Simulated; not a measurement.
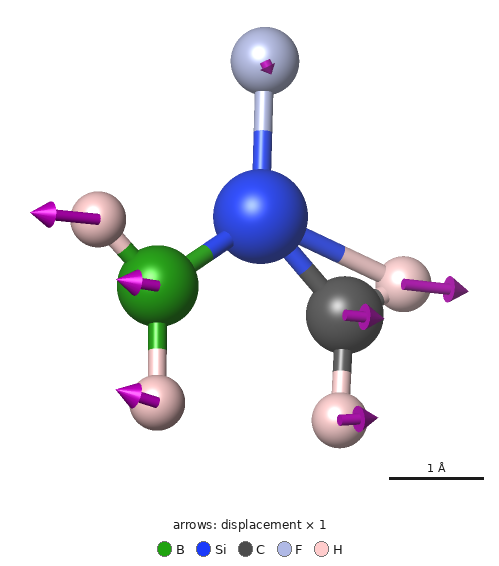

A relaxation of CH₄BFSi. The starting structure is drawn; purple arrows show the displacements, at their true length. The two geometries are superimposed by the best rigid fit.

Style: ball-and-stick. Shown at a tilt.



All numbers below come from RKS PBE-D4/def2-SVP. Settings: force threshold 0.03 eV/Å; at most 250 steps.

Atoms of which element are displaced furthest, and by how much?

Hydrogen: up to 0.83 Å, against 0.50 Å for boron.

What did the optimiser do to the structure, and how much energy did it gain?

After 8 geometry steps the energy has fallen by 1088.4 kJ/mol. The largest force component goes from 21 to 0.028 eV/Å. The largest move after the best rigid fit is that of an H atom, 0.83 Å. By element the largest moves are H 0.83 Å, B 0.50 Å, C 0.48 Å, F 0.16 Å, Si 0.06 Å. Among the contacts that change: H–Si 1.976 → 2.811 Å, H–Si 1.814 → 2.548 Å, B–Si 1.538 → 1.953 Å, C–Si 1.409 → 1.737 Å. Bond angles that change, for instance: B–Si–C 100.0° → 123.0°, Si–B–H 101.4° → 123.6°, Si–C–H 105.5° → 126.3°. Cost: 11 s on 2 threads of Arm Neoverse V2, with other jobs on the host.
